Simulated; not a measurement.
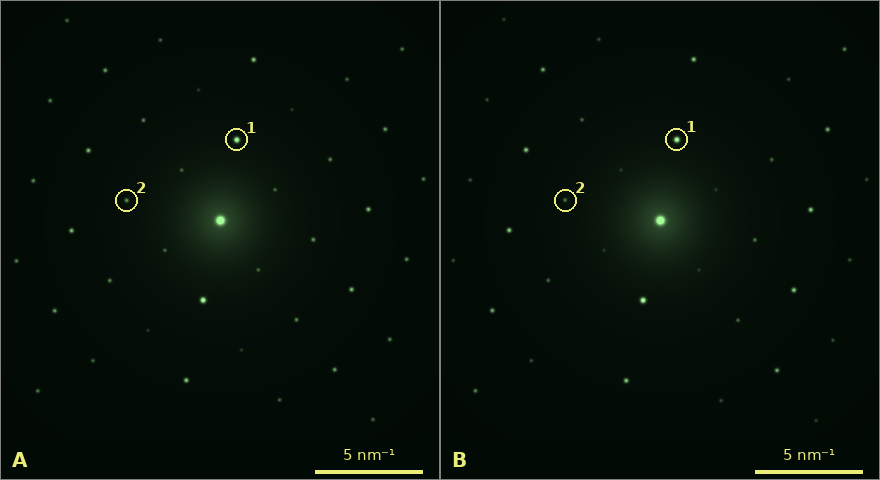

Kinematic electron diffraction patterns (200 kV, B = 0.5 Å², same scale) along [010] of the run's own cell, for the start and the end of one relaxation of Pd2Br with DFT PBE, scalar-relativistic, plane waves, PAW. k mesh 18×18×18. The start is a generated model structure, and the relaxation ends in the nearest stationary point of its symmetry, not necessarily the ground state. Spot 1 is 0 0 -1 and spot 2 is -2 0 1 in both.

Start structure:

```
Pd Br
1.0
    -1.82839    1.82839    4.10520
     1.82839   -1.82839    4.10520
     1.82839    1.82839   -4.10520
Pd Br
2 1
Cartesian
  0.0000 0.0000 5.6509
  0.0000 0.0000 2.5595
  0.0000 0.0000 0.0000
```

**Which pattern belongs to the start structure, and which to the relaxed one?**

B is the start: its cell gives d(1) = 2.586 Å, d(2) = 2.188 Å and an angle of 90.0°. A is the relaxed structure, with d(1) = 2.591 Å (+0.2 %), d(2) = 2.224 Å (+1.7 %) and 90.0°.

**Name reflections whose intensity changes strongly on relaxation.**

2 0 -1 goes from 3.8 to 8.5 % of the strongest spot.

**Summarise the relaxation behind the change.**

The volume changed by +6.1 % to 19.42 Å³ an atom; with the mean shift removed, the atoms moved by up to 0.17 Å relative to the cell; the space group stayed I4/mmm (No. 139); the free energy fell by 8.1 meV an atom. Relaxed cell: a = 5.055 Å, b = 5.055 Å, c = 5.055 Å, α = 137.50°, β = 137.50°, γ = 61.66°.

Cost: the PBE cell relaxation behind this (3 atoms in its input) took 5.8 min on one thread of Arm Neoverse V1, with a peak memory of 0.77 GiB. Launch command: `dft run input.yaml --threads 1 --pin off --max-ram 2560MiB --backend cpu --events-out ev --progress --plain --runs-dir out`. The host was shared, and the program was a development build.
